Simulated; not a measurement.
# Electron bands of ZrS₂, by shell

A single layer of ZrS₂ with a hexagonal cell, 3.1 Å from its lowest to its highest nuclei, a = 3.575 Å in the plane. Computed with PBE (a plane-wave cutoff of 420 eV and 12 × 12 × 1 k-points). The size of the dots shows how much of each state lies on each shell, as shares of the weight projected on atoms.

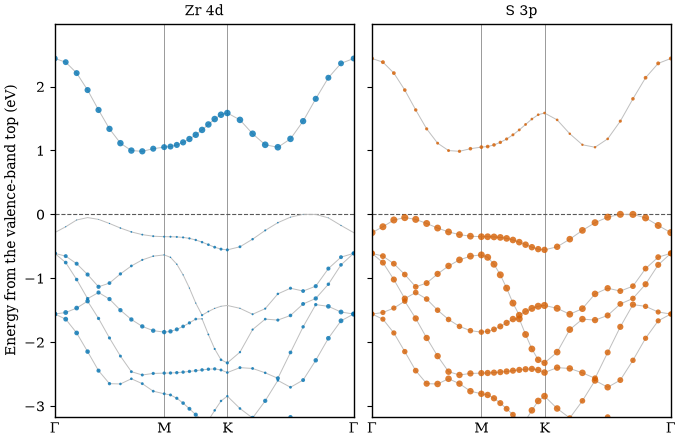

At the valence-band top, between Γ and K (about 40 % of the way from Γ), nearly all of the weight lies on S 3p. At the conduction-band bottom, between M and Γ (about 20 % of the way from M), 79 % of the weight lies on Zr 4d and 21 % on S 3p. On the lines shown, the highest filled state is between Γ and K (about 40 % of the way from Γ), the lowest empty one between M and Γ (about 20 % of the way from M). The gap between them is 0.99 eV and indirect; the smallest vertical gap is 1.18 eV, between K and Γ (about 40 % of the way from K). Gaps from PBE tend to fall short of measured ones, often by a third or more.

The run (SCF and bands, PBE, ZrS2, 3 atoms, k-mesh 12×12×1, cutoff 420 eV) took 17 s on 4 threads of Arm Neoverse V1, shared host.
